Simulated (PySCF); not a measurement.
**C4H7ClSi: one change and its effect**

System: C4H7ClSi.
Method of run A: GIAO PBE0/6-31G* NMR shielding, non-relativistic, gas phase (PySCF 2.14.0).

The geometry comes from this level: PBE0-D3(BJ)/def2-SVP. Text and figures count atoms from 1; the logs count them from 0 in places.

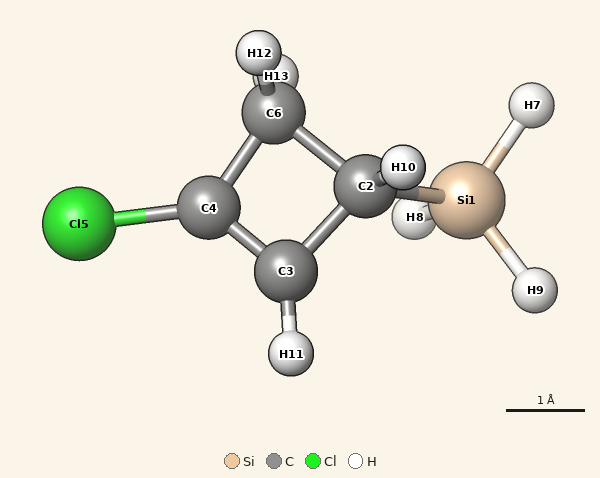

Figure 1. The input geometry (ball-and-stick view, seen at a tilt; atoms are numbered from 1 in the order of the input). Bond lengths as drawn: C–C 1.34 to 1.57 Å, C–Cl 1.71 Å, C–H 1.09 to 1.11 Å, C–Si 1.89 Å and H–Si 1.50 Å.

**Input, run A**
```
{"job": {"kind": "nmr", "xc": "PBE0", "basis": "6-31G*", "pop": true}, "charge": 0, "multiplicity": 1}
Si    -1.834042     0.105774     0.277726
C      0.022636     0.210685     0.622744
C      0.825977     1.099317    -0.306360
C      1.530703     0.064081    -0.786256
Cl     2.746046    -0.092407    -1.979909
C      0.877683    -0.980643     0.068474
H     -2.470359    -0.926315     1.154473
H     -2.046733    -0.269178    -1.154106
H     -2.488053     1.424732     0.540062
H      0.192294     0.403931     1.697445
H      0.814673     2.171513    -0.507792
H      1.530929    -1.455650     0.816674
H      0.327072    -1.764910    -0.477814
```

The first line tells a small driver script what to run in PySCF; the rest is the geometry in Å.

Command:
```bash
OMP_NUM_THREADS=1 python <driver script> task.json out
```

Hardware: 1 CPU thread, shared host.

**Output (run A)**
```
coarse grid: 11936 points
cycle   1  E = -905.8005981105  dE =  6.729e-01  |g| = 3.059e-01  |ddm| = 3.401e+00
cycle   2  E = -905.7923528959  dE =  8.245e-03  |g| = 3.640e-01  |ddm| = 6.648e-01
cycle   3  E = -905.8242889979  dE = -3.194e-02  |g| = 8.340e-02  |ddm| = 3.986e-01
cycle   4  E = -905.8260591168  dE = -1.770e-03  |g| = 2.840e-02  |ddm| = 1.166e-01
cycle   5  E = -905.8262559829  dE = -1.969e-04  |g| = 8.622e-03  |ddm| = 3.358e-02
cycle   6  E = -905.8262761189  dE = -2.014e-05  |g| = 1.590e-03  |ddm| = 1.274e-02
cycle   7  E = -905.8262767617  dE = -6.429e-07  |g| = 4.613e-04  |ddm| = 2.138e-03
final grid: 106112 points
cycle   8  E = -905.7658218687  dE = -1.477e-05  |g| = 6.042e-03  |ddm| = 1.644e-02
cycle   9  E = -905.7658150344  dE =  6.834e-06  |g| = 7.964e-03  |ddm| = 1.527e-02
cycle  10  E = -905.7658320347  dE = -1.700e-05  |g| = 5.851e-04  |ddm| = 9.225e-03
cycle  11  E = -905.7658321289  dE = -9.420e-08  |g| = 1.350e-04  |ddm| = 9.581e-04
cycle  12  E = -905.7658321323  dE = -3.392e-09  |g| = 6.763e-05  |ddm| = 1.595e-04
cycle  13  E = -905.7658321334  dE = -1.104e-09  |g| = 1.953e-05  |ddm| = 8.166e-05
cycle  14  E = -905.7658321335  dE = -1.032e-10  |g| = 5.952e-06  |ddm| = 2.579e-05
converged SCF energy = -905.7658321335

GIAO shielding tensors (ppm)
atom      isotropic    diamagn.    paramagn.     s11        s22        s33       span
  0 Si     447.573     882.100    -434.527    412.685    437.786    492.249     79.564
  1 C      172.146     249.906     -77.760    161.115    174.875    180.448     19.333
  2 C       65.668     256.376    -190.708    -20.942     78.106    139.841    160.783
  3 C       66.344     260.045    -193.701    -16.307     89.438    125.902    142.209
  4 Cl     738.795    1145.469    -406.674    511.561    702.328   1002.495    490.934
  5 C      154.414     253.397     -98.983    143.790    145.565    173.888     30.099
  6 H       27.771      29.281      -1.511     24.677     25.745     32.889      8.212
  7 H       28.026      30.038      -2.012     24.864     27.008     32.207      7.344
  8 H       27.784      29.205      -1.421     24.626     25.777     32.949      8.323
  9 H       29.868      30.137      -0.270     25.495     28.354     35.754     10.259
 10 H       26.164      29.624      -3.460     24.153     25.729     28.610      4.457
 11 H       29.179      30.383      -1.204     26.120     27.599     33.818      7.697
 12 H       29.581      31.346      -1.766     25.990     29.566     33.186      7.195
```

For run B the input was changed thus:
```diff
-"basis": "6-31G*"
+"basis": "cc-pVTZ"
```

Predict how the results change.

The total energy of run B is 77.6 kcal/mol lower, which measures the change of settings and not a stability. The HOMO goes from −6.84 to −6.98 eV. The LUMO goes from 0.25 to −0.07 eV. The dipole moment goes from 1.39 to 1.30 D. Of all shieldings, the largest change is that of Si1, by −32.1 ppm. The number of SCF iterations is the same. The basis functions go from 106 to 286.

**Output (run B)**
```
coarse grid: 11936 points
cycle   1  E = -905.8553564805  dE =  6.588e-01  |g| = 3.243e-01  |ddm| = 6.867e+00
cycle   2  E = -905.8443114977  dE =  1.104e-02  |g| = 3.897e-01  |ddm| = 1.179e+00
cycle   3  E = -905.8791485703  dE = -3.484e-02  |g| = 8.962e-02  |ddm| = 6.457e-01
cycle   4  E = -905.8809741685  dE = -1.826e-03  |g| = 3.705e-02  |ddm| = 1.745e-01
cycle   5  E = -905.8812968293  dE = -3.227e-04  |g| = 1.061e-02  |ddm| = 6.132e-02
cycle   6  E = -905.8813238016  dE = -2.697e-05  |g| = 2.427e-03  |ddm| = 1.990e-02
cycle   7  E = -905.8813250687  dE = -1.267e-06  |g| = 7.191e-04  |ddm| = 4.304e-03
final grid: 106112 points
cycle   8  E = -905.8894327495  dE = -4.776e-05  |g| = 5.888e-03  |ddm| = 1.124e-01
cycle   9  E = -905.8894265893  dE =  6.160e-06  |g| = 7.579e-03  |ddm| = 2.246e-02
cycle  10  E = -905.8894411815  dE = -1.459e-05  |g| = 8.890e-04  |ddm| = 1.249e-02
cycle  11  E = -905.8894413606  dE = -1.791e-07  |g| = 2.203e-04  |ddm| = 1.693e-03
cycle  12  E = -905.8894413695  dE = -8.812e-09  |g| = 9.455e-05  |ddm| = 4.004e-04
cycle  13  E = -905.8894413713  dE = -1.898e-09  |g| = 3.332e-05  |ddm| = 1.617e-04
cycle  14  E = -905.8894413716  dE = -2.797e-10  |g| = 8.896e-06  |ddm| = 5.686e-05
converged SCF energy = -905.8894413716

GIAO shielding tensors (ppm)
atom      isotropic    diamagn.    paramagn.     s11        s22        s33       span
  0 Si     415.457     886.512    -471.054    379.984    397.503    468.885     88.901
  1 C      162.794     239.083     -76.288    149.817    164.844    173.721     23.904
  2 C       48.102     254.396    -206.295    -47.628     60.235    131.697    179.325
  3 C       48.042     250.024    -201.983    -46.128     73.107    117.146    163.274
  4 Cl     716.014    1146.024    -430.010    476.968    679.246    991.828    514.861
  5 C      144.861     244.101     -99.240    133.815    136.660    164.108     30.293
  6 H       27.203      28.932      -1.729     24.219     25.038     32.351      8.132
  7 H       27.643      29.667      -2.023     24.661     26.516     31.754      7.093
  8 H       27.248      28.911      -1.663     24.222     25.194     32.330      8.108
  9 H       28.949      29.101      -0.152     24.861     27.419     34.567      9.706
 10 H       25.226      30.548      -5.322     23.447     24.878     27.352      3.904
 11 H       28.316      29.155      -0.839     25.399     26.668     32.882      7.483
 12 H       28.769      30.125      -1.356     25.500     28.495     32.311      6.810
```

**The two runs side by side**

| quantity | run A | run B |
| --- | --- | --- |
| outcome | converged | converged |
| total energy (hartree) | −905.765832 | −905.889441 |
| HOMO (eV) | −6.84 | −6.98 |
| LUMO (eV) | 0.25 | −0.07 |
| dipole moment (D) | 1.39 | 1.30 |
| shielding of Si1 (ppm) | 447.6 | 415.5 |
| shielding of C2 (ppm) | 172.1 | 162.8 |
| shielding of C3 (ppm) | 65.7 | 48.1 |
| shielding of C4 (ppm) | 66.3 | 48.0 |
| shielding of Cl5 (ppm) | 738.8 | 716.0 |
| shielding of C6 (ppm) | 154.4 | 144.9 |
| shielding of H11 (ppm) | 26.2 | 25.2 |
| SCF iterations | 14 | 14 |
| basis functions | 106 | 286 |
| wall time (shared host) | 16 s | 68 s |

Hardware used for the timed runs behind this: one thread of Arm Neoverse N1. The machines were shared with other jobs.
